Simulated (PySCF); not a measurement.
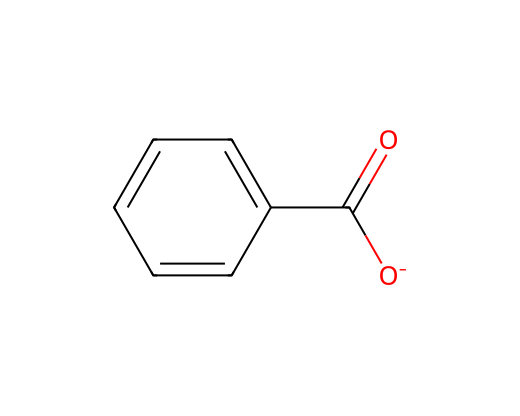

Charge −1, singlet.

Transcribe the drawing into SMILES.

Answer. O=C([O-])c1ccccc1

Give the formula, hydrogens included.

Answer. C7H5O2, charge -1.

An optimisation with PBE0-D3(BJ)/def2-SVP gave a structure of which point group?

Answer. C2v. Other conformers may differ.

More results for the same structure follow; atom numbers are the same in all pictures, views and colours differ. The computed structure is the end point of a PBE0-D3(BJ)/def2-SVP optimisation. No frequency run is at hand to confirm it as a minimum.

## Quadrupole coupling

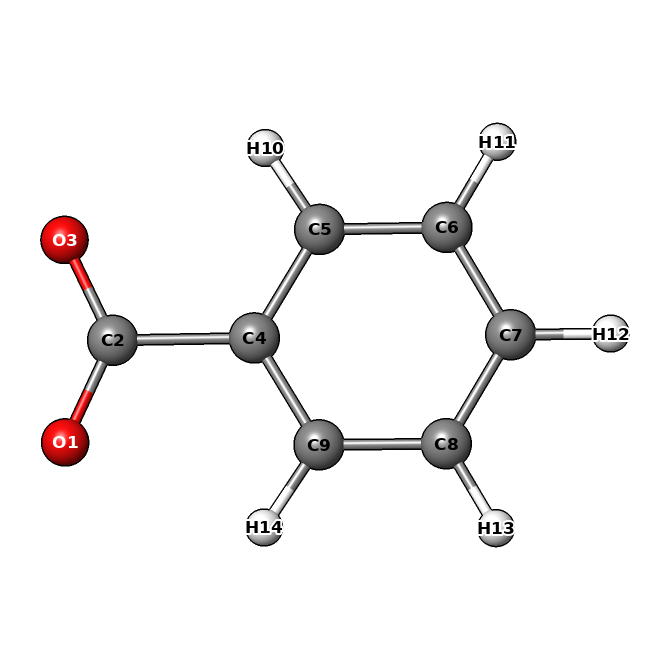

No frequency run is at hand to confirm it as a minimum. Electric field gradients from the ground-state density, PBE0/pcSseg-1 in dichloromethane (IEF-PCM) (PySCF 2.14.0), non-relativistic apart from any core potentials.

Give the largest field-gradient component, the quadrupole coupling constant and the asymmetry for 17O at O1 (Q = −25.6 mb), 17O at O3 (Q = −25.6 mb), 2H at H10 (Q = 2.86 mb), 2H at H11 (Q = 2.86 mb).

```
atom  V_zz (a.u.)  e²qQ/h (MHz)     η
  O1       −1.388          8.35  0.40
  O3       −1.388          8.35  0.40
 H10        0.301         0.202  0.00
 H11        0.299         0.201  0.06
```

## Electronic properties

No frequency run is at hand to confirm it as a minimum. Method: CAM-B3LYP/def2-SVPD in dichloromethane (IEF-PCM) (PySCF 2.14.0). Excitations: vertical, linear response.

Computed properties:

- HOMO energy (Kohn–Sham orbital): −7.84 eV
- mean static polarisability: 123.5 bohr³
- lowest vertical singlet excitation: 5.19 eV
- its oscillator strength: 0.000
- brightest of the 6 lowest singlets: 5.85 eV
- its oscillator strength: 0.14

## Charges

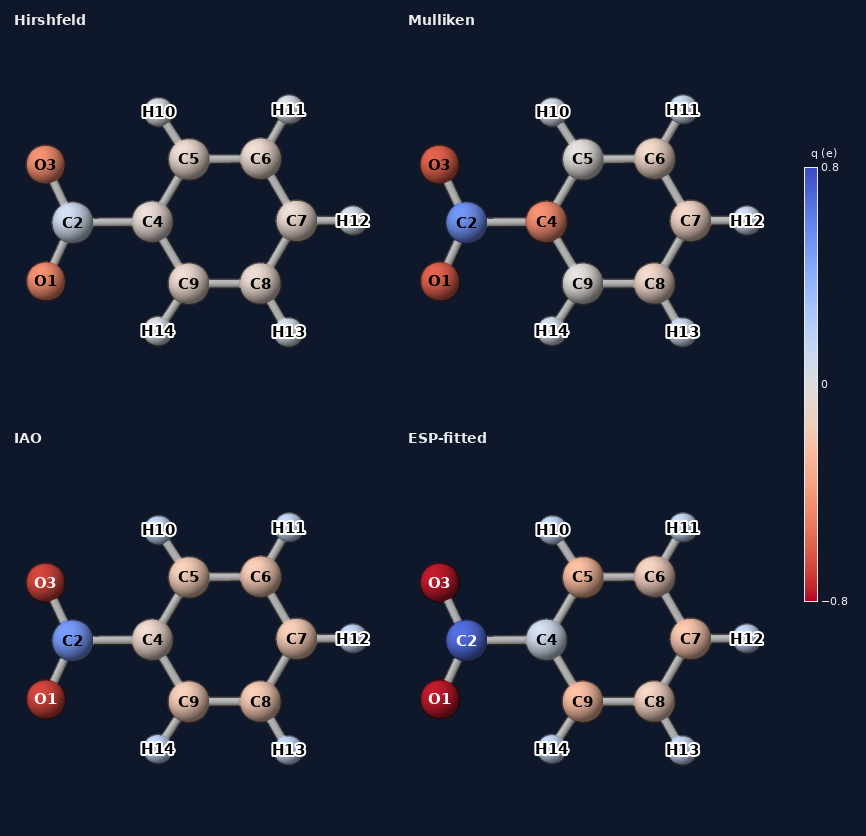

Atomic charges of one calculation by 4 schemes, on one colour scale. No frequency run is at hand to confirm it as a minimum. Method: PBE0/pcSseg-1 in dichloromethane (IEF-PCM) (PySCF 2.14.0).

Which scheme gives the most polar picture (largest mean size of the charges)?

Answer. The ESP-fitted charges are the largest in size here, and the Hirshfeld charges the smallest.

On which atom do the schemes disagree most?

Answer. On C2 (from 0.09 to 0.68 e).

List the charges (e), one line for each set of equivalent atoms. Atoms whose distances differ by more than 0.02 Å in this geometry are listed apart.

| atom | Hirshfeld | Mulliken | IAO | ESP-fitted |
| --- | --- | --- | --- | --- |
| O1 | −0.45 | −0.59 | −0.68 | −0.77 |
| C2 | 0.09 | 0.54 | 0.50 | 0.68 |
| O3 | −0.45 | −0.59 | −0.68 | −0.77 |
| C4 | −0.05 | −0.45 | −0.08 | 0.08 |
| C5, C9 | −0.07 | −0.02 | −0.16 | −0.25 |
| C6, C8 | −0.07 | −0.10 | −0.17 | −0.14 |
| C7 | −0.07 | −0.11 | −0.17 | −0.21 |
| H10 | 0.03 | 0.07 | 0.16 | 0.15 |
| H11, H13 | 0.05 | 0.10 | 0.15 | 0.14 |
| H12 | 0.05 | 0.10 | 0.15 | 0.15 |
| H14 | 0.03 | 0.07 | 0.16 | 0.15 |

## NMR shielding

The questions are on isotropic NMR shieldings of the H atoms. No frequency run is at hand to confirm it as a minimum. Level of theory: GIAO PBE0/pcSseg-1 NMR shielding, non-relativistic, IEF-PCM dichloromethane (PySCF 2.14.0).

Which H atom is the most shielded (lowest chemical shift)?

Answer. H12 (23.80 ppm).

Which H atom is the least shielded (highest chemical shift)?

Answer. H10, H14 (22.91 to 22.97 ppm).

How wide is the range of H shifts?

Answer. 0.89 ppm.

List the isotropic NMR shieldings of the H atoms.

```
atom  σ (ppm)
 H10    22.97
 H11    23.76
 H12    23.80
 H13    23.76
 H14    22.91
```

Mulliken values depend strongly on the basis set and can even reverse the polarity of a bond.

Wall-clock times with 14 atoms in the input: PBE0/pcSseg-1 NMR shielding, 66 s; TDDFT CAM-B3LYP/def2-SVPD, 1.8 min; PBE0-D3(BJ)/def2-SVP geometry optimisation, 2.5 min. They ran on one thread (processor not recorded). This isn't a like-for-like benchmark.
